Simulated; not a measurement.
**Si₈HW₆C₁₁ (interface cell): density, localisation and related maps**

```yaml
crystal:
  lattice:
    - [3.08100, 0.00000, 0.00000]
    - [-1.54050, 2.66822, 0.00000]
    - [0.00000, 0.00000, 45.40906]
  atoms:
    - { symbol: H, position: [0.00000, 0.00000, 0.12852] }
    - { symbol: C, position: [0.00000, 0.00000, 0.15286] }
    - { symbol: Si, position: [0.33333, 0.66667, 0.16619] }
    - { symbol: C, position: [0.33333, 0.66667, 0.20803] }
    - { symbol: Si, position: [0.00000, 0.00000, 0.22205] }
    - { symbol: C, position: [0.00000, 0.00000, 0.26376] }
    - { symbol: Si, position: [0.66667, 0.33333, 0.27786] }
    - { symbol: C, position: [0.66667, 0.33333, 0.31971] }
    - { symbol: Si, position: [0.00000, 0.00000, 0.33368] }
    - { symbol: C, position: [0.00000, 0.00000, 0.37539] }
    - { symbol: Si, position: [0.33333, 0.66667, 0.38950] }
    - { symbol: C, position: [0.33333, 0.66667, 0.43135] }
    - { symbol: Si, position: [0.00000, 0.00000, 0.44531] }
    - { symbol: C, position: [0.00000, 0.00000, 0.48703] }
    - { symbol: Si, position: [0.66667, 0.33333, 0.50114] }
    - { symbol: C, position: [0.66667, 0.33333, 0.54289] }
    - { symbol: Si, position: [0.00000, 0.00000, 0.55752] }
    - { symbol: C, position: [0.33333, 0.66667, 0.59371] }
    - { symbol: W, position: [0.00000, 0.00000, 0.61800] }
    - { symbol: W, position: [0.66667, 0.33333, 0.66900] }
    - { symbol: C, position: [0.33333, 0.66667, 0.69481] }
    - { symbol: W, position: [0.00000, 0.00000, 0.72079] }
    - { symbol: W, position: [0.66667, 0.33333, 0.77164] }
    - { symbol: C, position: [0.33333, 0.66667, 0.79813] }
    - { symbol: W, position: [0.00000, 0.00000, 0.82459] }
    - { symbol: W, position: [0.66667, 0.33333, 0.87111] }
```

Computed without spin polarisation.

All numbers below come from an electronic-structure code, DFT PBE, scalar-relativistic, plane waves, PAW.

In a PAW calculation such maps are meaningful between the atoms, not at the nuclei.

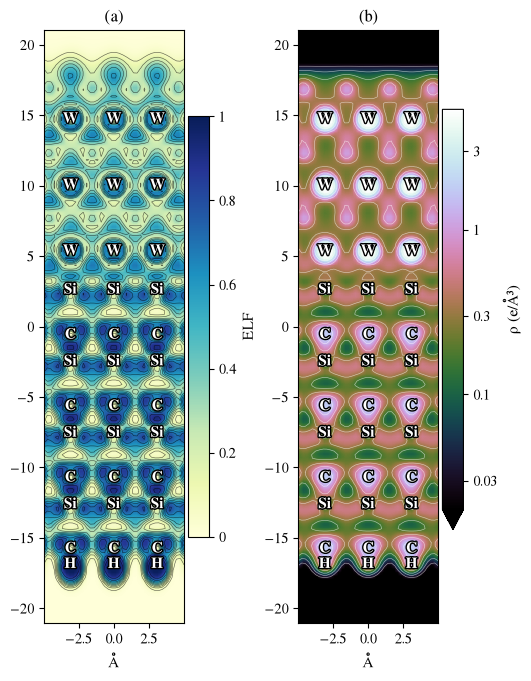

Figure 1. (a) electron localisation function; (b) valence charge density (pseudo) on the (010) plane of the calculation cell, a cut from vacuum to vacuum.

Q: Read the bonding off the picture.

A: The section cuts through H, C, Si and W sites. Atoms just off the plane (Si, 0.9 Å away, C, 0.9 Å away and W, 0.9 Å away) can leave unmarked features too. C–H (1.11 Å): ρ is about 1.8 e/Å³ halfway; the ELF climbs to about 1 towards the hydrogen, as it does in any bond to H: an ordinary covalent bond to hydrogen. Si–C (1.89 Å): ρ at the midpoint is about 0.88 e/Å³; the ELF peaks at about 0.95 between the atoms. The density dies away to nearly zero in the vacuum. The features right at W lie inside the PAW spheres, where the map follows smoothed inner orbitals and isn't to be read closely.

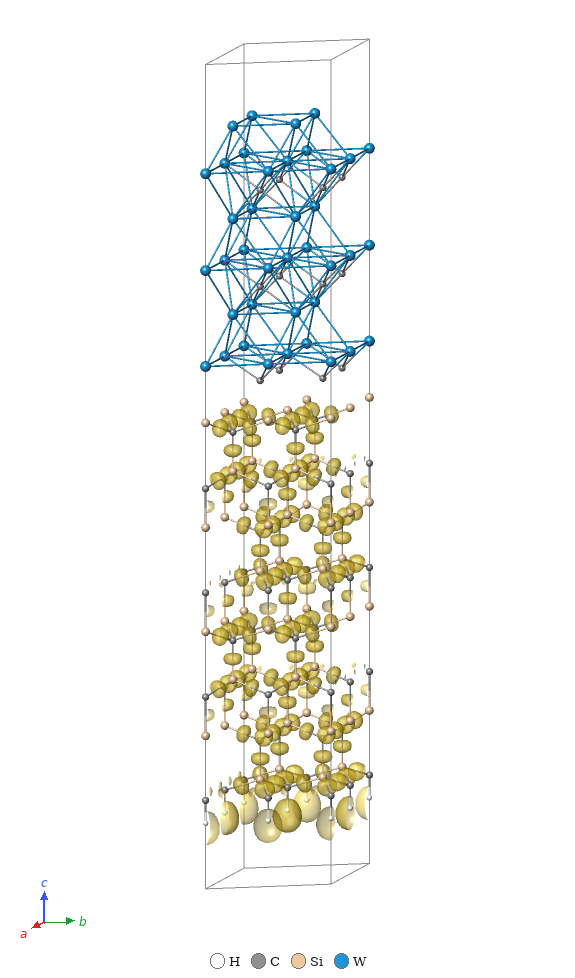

Figure 2. Isosurface of the ELF at 0.85 (yellow), seen slightly off an axis. Core shells and regions of very low density are left out. Sticks mark near contacts.

Q: Describe the localisation domains.

A: At this value the surface marks out 31 regions between bonded C–Si atoms and one region around a hydrogen nucleus, counted in one cell of 26 atoms. Counts are for one cell; the picture repeats the cell along the surface.


 Si–C (1.88 Å): the ELF peaks at about 0.95 between the atoms.

Q: Does the calculation give a band gap?

A: It is gapless in this calculation (a metal or semimetal).

Timing: the PBE relaxation behind this (26 atoms in its input) took 5.6 min of wall time on 4 threads of Intel Xeon Platinum 8488C (Sapphire Rapids), with a peak memory of 2 GiB. Launch command: `dft run input.yaml --threads 4 --pin off --max-ram 14336MiB --backend cpu --events-out ev --progress --plain --runs-dir out`. The host was shared with other jobs. The program was a development build.
